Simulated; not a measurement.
CH4AsO2 (charge −1): single-point calculation

The run: single-point calculation of CH4AsO2, charge −1, SMILES O=C[O-].[AsH3]. Method and program: B97M-V/def2-SVP, RKS.

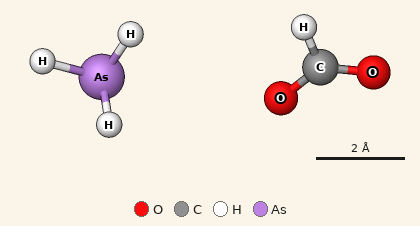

Figure 1. The structure (ball-and-stick view, seen at a tilt). Bond lengths as drawn: As–H 1.48 to 1.60 Å, C–H 1.17 Å and C–O 1.22 to 1.24 Å.

## Input file
```yaml
crystal:
  periodic: [false, false, false]
  atoms:
    - {symbol: O, position_ang: [-1.980730, -1.294910, 1.755740]}
    - {symbol: C, position_ang: [-1.068010, -0.800340, 1.111940]}
    - {symbol: O, position_ang: [-0.462060, -1.247580, 0.123450]}
    - {symbol: H, position_ang: [-0.705070, 0.248510, 1.470430]}
    - {symbol: As, position_ang: [2.366380, 0.953980, -2.108190]}
    - {symbol: H, position_ang: [1.839770, 1.950180, -1.144010]}
    - {symbol: H, position_ang: [3.135750, 2.180710, -2.794930]}
    - {symbol: H, position_ang: [1.265260, 1.232520, -3.061630]}
basis:
  gaussian:
    orbitals: def2-SVP
total_charge: -1
hamiltonian:
  xc: {name: B97M-V}
```

Run as:
```bash
dft run molecule.yaml --threads 1 --pin off --max-ram 2610MiB --events-out events.jsonl --progress --plain --runs-dir runs
```

## Log
```
Functional definition: B97M-V
  name "B97M-V"
  parameter cx00 = 1.000
  parameter cx01 = 1.308
  parameter cx02 = 1.901
  parameter cx10 = 0.416
  parameter cx11 = 3.070
  parameter css00 = 1.000
  parameter css02 = -1.855
  parameter css10 = -5.668
  parameter css32 = -20.497
  parameter css42 = -20.364
  parameter cos00 = 1.000
  parameter cos01 = 1.573
  parameter cos03 = -6.298
  parameter cos10 = 2.535
  parameter cos32 = -6.427
  parameter b = 6.0
  parameter c = 0.01
  gx(w, u) = cx00 + cx01*u + cx02*u^2 + (cx10 + cx11*u)*w
  gss(w, u) = css00 + css02*u^2 + css10*w + (css32*w^3 + css42*w^4)*u^2
  gos(w, u) = cos00 + cos01*u + cos03*u^3 + cos10*w + cos32*w^3*u^2
  exchange = spin_sum(e_x_unif_s*gx(b97_w, b97_u_x))
  correlation = spin_sum(e_c_pw_mod_same_spin*gss(b97_w, b97_u_same))
      + integral(e_c_pw_mod_opposite_spin*gos(b97_w_opposite, b97_u_opposite)) + vv10(b, c)
1039 factors; their error is unknown
mean field evaluation 1: about -66011.9109 eV, gradient 3.3e1 eV
mean field evaluation 2: about -65877.6608 eV, gradient 1.5e2 eV
mean field evaluation 4: about -66013.5176 eV, gradient 1.2e1 eV
mean field evaluation 8: about -66013.7994 eV, gradient 1.5e-1 eV
mean field evaluation 16: about -66013.7452 eV, gradient 5.2e-4 eV
mean field -66013.74520253 eV, -2425.9603904693 hartree, gradient 5.4e-5 eV, S^2 0.000000; 0 other end points of the search recorded, 0 dependent functions left out
reference -66013.74525014 eV, -2425.9603922191 hartree; 30, 30 occupied and 64, 64 virtual orbitals, 1039 factors
Total energy: -66013.74525014 eV, -2425.9603922191 hartree
```

## Results in brief

| quantity | value |
| --- | --- |
| outcome | converged |
| total energy | −2425.960392 hartree |
| basis functions | 94 |
| SCF solution under orbital rotations | stable |
| hardware | 1 thread of Intel Xeon @ 2.70GHz, 189 GiB of memory available, shared host |
| wall time | 9.3 s |
| peak memory | 0.18 GiB |
